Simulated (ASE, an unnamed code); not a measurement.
**BN(111) slab, H on both faces (150 atoms): support functions against a reference**

Aim: test how closely localised support functions follow the reference on BN(111) slab, H on both faces (150 atoms), and at what cost. A setting counts as converged where the r.m.s. difference of forces stays under 1 % of the r.m.s. force.

Main program and level: unnamed code; Kohn-Sham DFT, PBEsol, PAW (set soft_2), plane waves.

### 1. Starting point

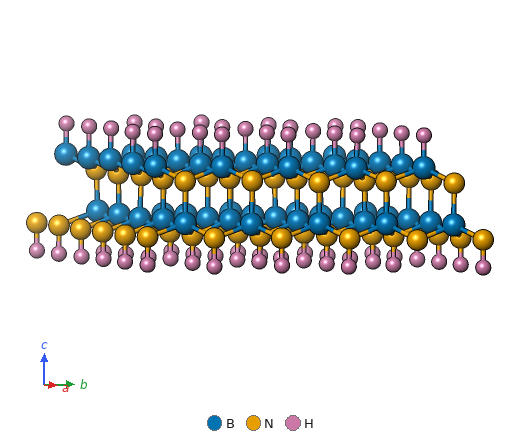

The cell as given, from the side, with the c axis up (boron blue, nitrogen orange, hydrogen pink). Some periodic images of atoms are drawn too.

The cell holds 150 atoms: 50 B, 50 N and 50 H. Cell: a = 12.784 Å, b = 12.784 Å, c = 16.820 Å, α = 90.0°, β = 90.0°, γ = 60.0°. It derives from BN (zinc-blende). Zinc-blende BN (a = 3.616 Å), (111) slab of 4 atomic planes, 5 x 5 surface cells, H on the broken bonds of both faces, 12 Å of vacuum; displaced by a Gaussian of 0.02 Å. Regions: slab, 100 atoms (50 B and 50 N); hydrogen, 50 atoms (50 H). Vacuum lies along c.

Limits known from the start: Beside vacuum, support functions can miss their usual error bounds without a warning. Sampling is at Γ alone, for a cell whose shortest periodic width is 11 Å.

### 2. Plane-wave single point

The first run fixes the reference, at a cutoff of 420 eV.

Contents of input.yaml:

```yaml
crystal:
  lattice:
    - [12.78449, 0.0, 0.0]
    - [6.39225, 11.07169, 0.0]
    - [0.0, 0.0, 16.81962]
  atoms:
    - { symbol: B, position: [0.1295, 0.13885, 0.44962] }
    - { symbol: "N", position: [0.00049, 0.99988, 0.41839] }
    - { symbol: B, position: [0.06795, 0.0644, 0.57383] }
    - { symbol: "N", position: [0.13342, 0.13304, 0.54183] }
    - { symbol: B, position: [0.13549, 0.33168, 0.44454] }
    - { symbol: "N", position: [0.00255, 0.19823, 0.41733] }
    - { symbol: B, position: [0.06745, 0.26508, 0.57352] }
    - { symbol: "N", position: [0.13165, 0.33586, 0.54423] }
    - { symbol: B, position: [0.13483, 0.53376, 0.44843] }
    - { symbol: "N", position: [0.00126, 0.39914, 0.41835] }
    - { symbol: B, position: [0.06411, 0.46793, 0.57096] }
    - { symbol: "N", position: [0.13317, 0.53404, 0.54204] }
    - { symbol: B, position: [0.13143, 0.73184, 0.44868] }
    - { symbol: "N", position: [0.00056, 0.60199, 0.41824] }
    - { symbol: B, position: [0.06689, 0.66792, 0.5743] }
    - { symbol: "N", position: [0.1325, 0.73302, 0.54149] }
    - { symbol: B, position: [0.13799, 0.93402, 0.45051] }
    - { symbol: "N", position: [0.99962, 0.80424, 0.4167] }
    - { symbol: B, position: [0.06638, 0.86497, 0.57414] }
    - { symbol: "N", position: [0.13609, 0.93145, 0.54499] }
    - { symbol: B, position: [0.33201, 0.13536, 0.44839] }
    - { symbol: "N", position: [0.20005, 0.00016, 0.41886] }
    - { symbol: B, position: [0.26431, 0.06763, 0.57191] }
    - { symbol: "N", position: [0.33302, 0.13296, 0.53895] }
    - { symbol: B, position: [0.33303, 0.33429, 0.44883] }
    - { symbol: "N", position: [0.2025, 0.19832, 0.41654] }
    - { symbol: B, position: [0.26427, 0.2681, 0.57344] }
    - { symbol: "N", position: [0.33569, 0.33328, 0.54273] }
    - { symbol: B, position: [0.33013, 0.53456, 0.44768] }
    - { symbol: "N", position: [0.20125, 0.39965, 0.41719] }
    - { symbol: B, position: [0.26466, 0.46803, 0.57231] }
    - { symbol: "N", position: [0.33209, 0.53236, 0.54106] }
    [... 112 atom lines left out ...]
    - { symbol: H, position: [0.79773, 0.3997, 0.36007] }
    - { symbol: H, position: [0.86591, 0.46391, 0.64473] }
    - { symbol: H, position: [0.80202, 0.59936, 0.35637] }
    - { symbol: H, position: [0.8659, 0.66933, 0.64388] }
    - { symbol: H, position: [0.79874, 0.79905, 0.35551] }
    - { symbol: H, position: [0.86581, 0.86788, 0.64574] }
kpoints:
  mp_grid: { grid: [1, 1, 1] }
hamiltonian:
  xc: pbesol
scf:
  occupations: { method: fermi_dirac, width: 0.025 }
output:
  forces: true
  populations: true
  dos:
    method: { smearing: { sigma: 0.15 } }
    de: 0.1
    projected:
      site_lists:
        B: [B]
        H: [H]
        "N": ["N"]
        hydrogen: [100, 101, 102, 103, 104, 105, 106, 107, 108, 109, 110, 111, 112, 113, 114, 115, 116, 117, 118, 119, 120, 121, 122, 123, 124, 125, 126, 127, 128, 129, 130, 131, 132, 133, 134, 135, 136, 137, 138, 139, 140, 141, 142, 143, 144, 145, 146, 147, 148, 149]
  eigenvalues: true
  write_density: true
  write_potential: true
  volumetric_format: npy
```

Started as:

```bash
dft run input.yaml --threads 8 --pin off --max-ram 15872MiB --backend cpu --events-out ev --progress --plain --runs-dir out
```

Numbers of over 12 decimals in the logs are rounded to 6 here.

What it wrote:

```text
Engine: dft, aarch64-unknown-linux-gnu
Pseudopotentials: kind: paw
Pseudopotential: B, paw, valence charge 3, recommended cutoff 420 eV (normal), B.paw
Pseudopotential: N, paw, valence charge 5, recommended cutoff 420 eV (normal), N.paw
Pseudopotential: H, paw, valence charge 1, recommended cutoff 420 eV (normal), H.paw
[... 3 lines on functional and potentials left out ...]
Crystal: 150 atoms, lattice volume = 2380.748 Å³
Basis set: ecut = 420 eV, 46521 PW (Γ), exchange–correlation on 180×180×240 points (8 copies of the dense FFT grid, shifted against one another)
Bands: 375, of which v1, the nominal top of the filled ones, is band 225 counted from 1 (224 counted from 0)
Symmetry: 1 space group operations
Space group: P1 (ITA 1), of the structure as read, at distance tolerance 1.3e-4 Å
k-points: 1
[... 9 lines on functional and potentials left out ...]
Initial density: superposition of atomic densities (neutral atoms: chi_scale 0, normalization atom), corrected by the library's trained network
Initial wavefunctions: pseudopotential atomic-orbital guess
Functional: x = pbesol(κ = 0.804, μ = 0.123457), c = pbesol(β = 0.046)
SCF iter   1: F=—  HF=-27454.300960 eV  |F-HF|=—  |Δ(HF+E_count)|=         —  Δρ=8.11e-3  dr2=5.63e0  ethr=1.77e-3  ⟨swp⟩=9.0  Hψ=2259  notcnv=0  defer=106
preconditioner: auto → Resta (q_TF=auto, 2.067 Å⁻¹)  ε∞=2.1  [insulator: Δε(μ)=1.908 eV  Ē_g=15.616 eV  σ=0.025 eV  W_gap=1.00  n_scr=340 (ndim 8)  ℏωp=16.1 eV  f_vac=0.579  D(μ)=0.00/eV (n_scr^D=0)  ε∞_Penn≈2.1  vacuum switching on, ρ_ref=1.8e-2 e/Å³]
SCF iter   2: F=—  HF=-27452.864128 eV  |F-HF|=—  |Δ(HF+E_count)|=    1.44e0  Δρ=4.90e-3  dr2=3.75e-1  ethr=1.25e-3  ⟨swp⟩=2.0  Hψ=504  notcnv=0  defer=137
SCF iter   3: F=—  HF=-27452.821648 eV  |F-HF|=—  |Δ(HF+E_count)|=   4.25e-2  Δρ=2.12e-3  dr2=6.23e-2  ethr=8.34e-5  ⟨swp⟩=2.0  Hψ=414  notcnv=0  defer=143
SCF iter   4: F=—  HF=-27452.823132 eV  |F-HF|=—  |Δ(HF+E_count)|=   1.48e-3  Δρ=6.46e-4  dr2=9.63e-3  ethr=1.39e-5  ⟨swp⟩=2.0  Hψ=430  notcnv=0  defer=143
SCF iter   5: F=—  HF=-27452.821579 eV  |F-HF|=—  |Δ(HF+E_count)|=   1.55e-3  Δρ=1.54e-4  dr2=7.44e-4  ethr=2.14e-6  ⟨swp⟩=2.0  Hψ=438  notcnv=0  defer=143
SCF iter   6: F=—  HF=-27452.821721 eV  |F-HF|=—  |Δ(HF+E_count)|=   1.42e-4  Δρ=5.71e-5  dr2=1.08e-4  ethr=1.65e-7  ⟨swp⟩=3.0  Hψ=516  notcnv=0  defer=143
SCF iter   7: F=—  HF=-27452.821726 eV  |F-HF|=—  |Δ(HF+E_count)|=   4.40e-6  Δρ=1.87e-5  dr2=7.42e-6  ethr=2.41e-8  ⟨swp⟩=2.0  Hψ=415  notcnv=0  defer=143
SCF iter   8: F=—  HF=-27452.820575 eV  |F-HF|=—  |Δ(HF+E_count)|=   1.15e-3  Δρ=5.56e-6  dr2=6.57e-7  ethr=1.65e-9  ⟨swp⟩=2.0  Hψ=600  notcnv=0  defer=143
SCF iter   9: F=-27452.820575 eV  HF=-27452.820575 eV  |F-HF|=2.91e-8  |Δ(HF+E_count)|=   4.67e-7  Δρ=1.78e-6  dr2=8.46e-8  ethr=2.22e-11  ⟨swp⟩=41.0  Hψ=4947  notcnv=0
SCF 1 converged in 9 iterations: F = -27452.820575 eV  dr2 = 8.46e-8
  greatest PAW one-centre occupation: 0.798 electrons in one spin orbital (limit 2), on the N atom at site 49 (counted from 0), in its partial waves of l = 0
WARN: The output density's exchange-correlation potential varies sharply where the density is thin. Do not read a vacuum level from v_tot or v_xc, or from such a field of the output density. On a cell that repeats whose density bears no net charge and no dipole along the vacuum's axis use v_es (v_loc + v_h of the components); [...]
SCF converged after 9 iterations
Free energy (F): -27452.820575 eV
Harris-Foulkes:  -27452.820575 eV  (|F-HF|=2.91e-8)
Internal energy: -27452.820575 eV  (E = F + TS)
E sigma→0 (E₀):  -27452.820575 eV
Fermi energy:    0.161090 eV
--- Per-component energies (eV) ---
  E_band       = -3738.938420
  E_kinetic    = 9922.130825
  E_local      = -200222.981999  (includes V_loc(G=0)·N_el)
  E_nonlocal   = 2937.497121
  E_hartree    = 95561.753505
  E_xc         = -5058.504503
  E_vxc        = -6334.897354  (∫ρ·V_xc dr)
  E_paw        = -9956.151886  (= ΣΔE_a)
  E_vpaw       = -1164.123802  (= ΣTr[D̂ρ^β])
  E_aug_tail   = -0.060823  (compensation charges beyond the density's cutoff)
  E_ewald      = 79361.356696
  E_core_change = 2.140488  (= ΣΔE_core)
  E_smearing   = -0.000000  (= −TS)
  E_closure    = -0.000000  (closes the sum)
  Σ components = -27452.820575   (vs F -27452.820575, Δ=0.00e0)
--- Forces (eV/Å), atoms counted from 1 ---
  atom   1  B      1.03192744    -1.99087140     1.31054406
  atom   2  N      0.51496674     0.56281412    -0.18425903
  atom   3  B     -0.28842443     0.66370847    -1.13926284
  atom   4  N     -0.44537997     0.40732237    -1.81800362
  atom   5  B     -0.08265334     0.58158945     3.40781126
  atom   6  N     -0.88505101     1.05588027    -1.54131034
  atom   7  B      0.35025320     0.63250753     0.77451398
  atom   8  N      0.09770890    -0.99209055    -3.33223957
  atom   9  B     -0.51351988     0.01690275     1.55831972
  atom  10  N      0.03065098     0.20679631    -0.47965478
  atom  11  B      0.60727247    -0.00492086     2.14329614
  atom  12  N     -0.36092131     0.24905851    -2.12446463
  atom  13  B      0.97124651     0.96974610     1.20316990
  atom  14  N     -0.51765429    -0.43004764    -0.38015619
[...]
atom 149  H      0.17532460     0.05383089     0.35520788
  atom 150  H      0.10030455     0.02993628    -0.01091861
  max |Σ_I F_I| component: 1.11e-3 eV/Å
--- Band table (eV) ---
  k-point 0: bands = ["-21.2396", "-20.5811", "-20.5361", "-20.4648", [... 359 levels ...], "9.5424", "9.6020", "9.6123", "9.6677", "9.6871", "9.7171", "9.7486", "9.7782", "9.7973", "9.8151", "9.8348", "9.8475"]
--- Löwdin populations: 150 sites ---
  site symbol       q [e]
     0      B      2.6755
     1      N      5.3478
     2      B      2.9224
[...]
149      H      0.9342
  spilling = 0.006345 (of n_electrons = 450.000000)
```

Wall time 24 s (8 threads of Arm Neoverse V1, shared host); peak memory 2.9 GiB.

The program notes that the exchange-correlation potential is rough where the density is thin.

Read from the output:

```yaml
free_energy: -27452.8206 eV
free_energy_per_atom: -183.0188 eV/atom
scf_cycles: 9
r_m_s_force_component: 1.03 eV/Å
longest_force: 6.28 eV/Å
fermi_energy: 0.1611 eV
spacing_of_highest_filled_and_lowest_empty_level: 1.209 eV
spilling_of_the_projection: 0.006345
```

Length of the force by element:

```
element  coordination  atoms  mean length of the force (eV/Å)  spread   least  most
      B           all     50                             1.57   0.643   0.596  3.46
      H           all     50                            0.941    1.02  0.0955  6.10
      N           all     50                             1.88    1.10   0.477  6.28
```

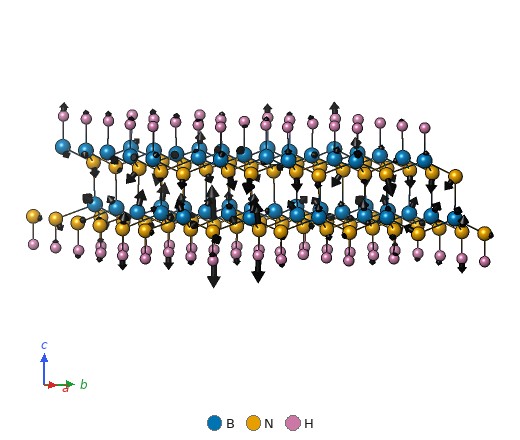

Forces as arrows; the longest in the cell is 6.28 eV/Å. Some periodic images of atoms are drawn too.

Löwdin charges by element (they lack the spilled electrons, 0.019 e an atom on average):

```
element  coordination  atoms  mean charge (e)  spread   least    most
      B           all     50            0.196   0.120  0.0655   0.326
      H           all     50            0.160  0.0902  0.0523   0.288
      N           all     50           -0.300  0.0562  -0.397  -0.232
```

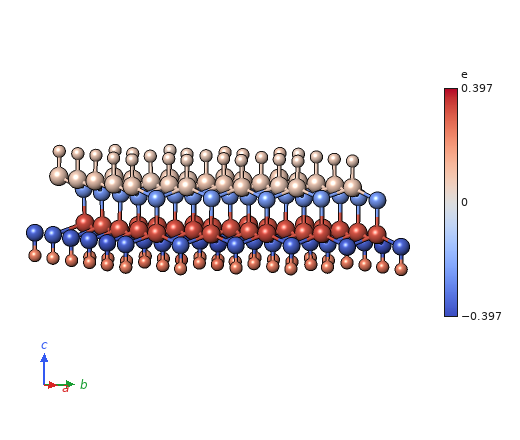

Atoms coloured by Löwdin charge. Some periodic images of atoms are drawn too.

By region:

```
  region  atoms  mean length of the force (eV/Å)
    slab    100                             1.72
hydrogen     50                            0.941
```

Density of states as counts of states in windows of 1 eV (from the Fermi level), total and the larger projections:

```
from (eV)  to (eV)  total   N p   B p   H s  hydrogen  B s
      -14      -12    0.0   0.0   0.0   0.0       0.0  0.0
      -12      -11    4.7   2.8   0.7   0.3       0.3  0.6
      -11      -10   34.2  20.6   5.9   2.5       2.5  3.9
      -10       -9   35.6  22.7   3.3   4.9       4.9  3.3
       -9       -8   23.1  14.8   5.3   0.7       0.7  1.4
       -8       -7   37.4  23.0   6.6   1.8       1.8  4.8
       -7       -6   31.0  17.8   6.7   2.6       2.6  2.2
       -6       -5   48.9  30.8  13.2   2.0       2.0  2.1
       -5       -4   30.7  20.9   8.3   0.7       0.7  0.6
       -4       -3   27.2  19.0   5.0   0.7       0.7  1.3
       -3       -2   11.1   8.2   2.8   0.0       0.0  0.0
       -2       -1   48.4  15.1  16.6  14.0      14.0  1.7
       -1        0   17.5   5.4   6.0   5.3       5.3  0.7
        0        1    2.0   0.4   0.1   0.6       0.6  0.0
        1        2   12.0   1.8   0.7   4.0       4.0  0.1
        2        3    2.6   0.3   0.1   0.9       0.9  0.0
        3        4   22.6   1.6   2.2   6.0       6.0  0.1
        4        5   15.7   0.7   1.6   1.2       1.2  0.1
```

Between -22 and -14 eV lie 100 more states.

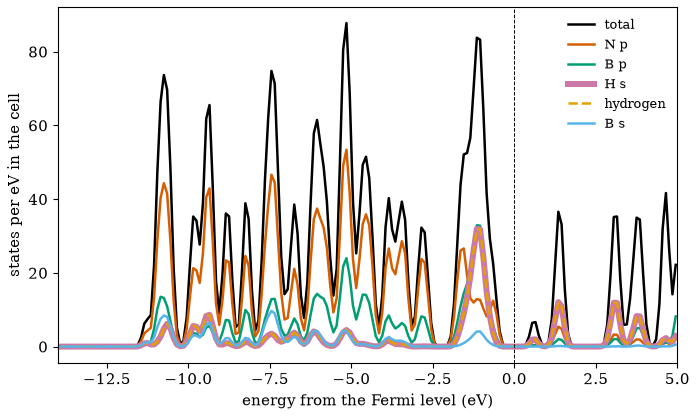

Total and projected density of states, with the broadening of the input.

The levels nearest the highest filled one (over half full), pooled over k-points and spins:

```
level less the highest filled one (eV)  occupation
                                -0.326           2
                                -0.288           2
                                -0.212           2
                                -0.134           2
                               -0.0538           2
                                     0           2
                                  1.21           0
                                  1.87           0
                                  1.94           0
                                  2.00           0
                                  2.00           0
                                  2.03           0
```

Planar average of the electrostatic potential energy along the normal, with the Fermi level as zero, after a running mean with a triangular window 4 Å wide at its base:

```
height (Å)  potential energy (eV)
       0.0                   4.16
       0.7                   3.74
       1.4                   3.31
       2.0                   2.96
       2.7                   2.53
       3.4                   2.07
       4.1                   1.43
       4.6                   0.61
       5.3                  -1.55
       6.0                  -5.26
       6.7                  -8.63
       7.3                 -10.23
       8.0                 -10.19
       8.7                  -9.24
       9.4                  -7.49
      10.0                  -4.61
      10.7                  -0.13
      11.4                   4.02
      12.1                   6.01
      12.6                   6.37
      13.3                   6.26
      14.0                   5.87
      14.7                   5.45
      15.3                   5.11
      16.0                   4.68
      16.7                   4.25
```

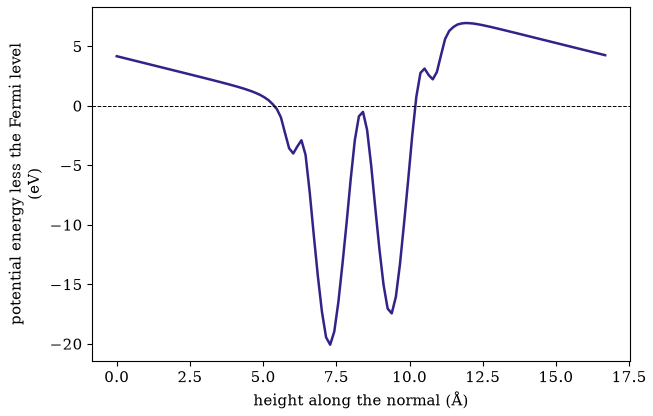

Planar average of the electrostatic potential energy; the dashed line is the Fermi level.

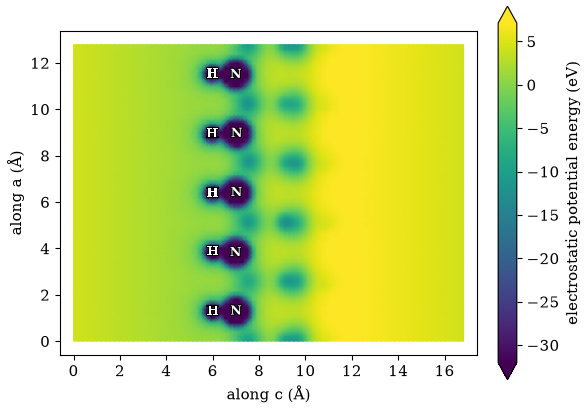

Electrostatic potential energy in the ca plane at fractional y = 0.000, with atoms of N and H within 0.2 Å of it. With pseudopotentials it is smooth inside the atoms' cores, unlike the true potential. The map starts off the cell's origin, so that atoms lie inside it.

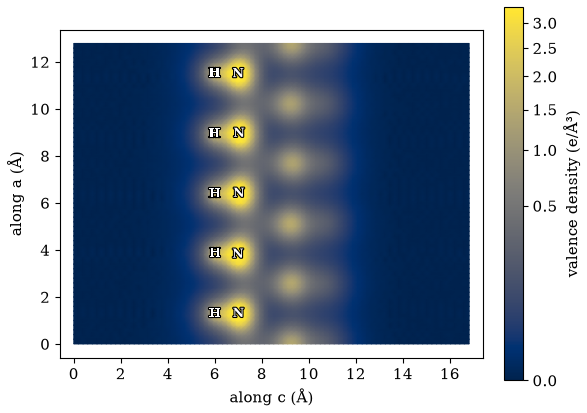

Valence density in the ca plane at fractional y = 0.000, with atoms of N and H within 0.2 Å of it. It is the smooth field of the valence electrons, not physical close to the nuclei. The map starts off the cell's origin, so that atoms lie inside it. The colour scale is stretched toward low values.

Mean Löwdin charges: B +0.20, H +0.16, N -0.30 e (they miss 0.63 % of the electrons, so they add up to more than the cell's charge). Charges this small depend on the projection, at times even in sign. The potential slopes across the vacuum by 0.61 eV/Å: the slab bears a dipole, and with periodic images along the normal there is no flat vacuum level to read.

(Continued in part 2 of 2.)

[Logs are printed without paths, hosts, clocks, repeated set-up lines and the standing remarks that a program may print on its own settings, such as how far it seeks lower states.]

[Hosts, paths, dates, database ids (printed as entryN), source tags and the programs' standing remarks are cut or masked in the printed files.]
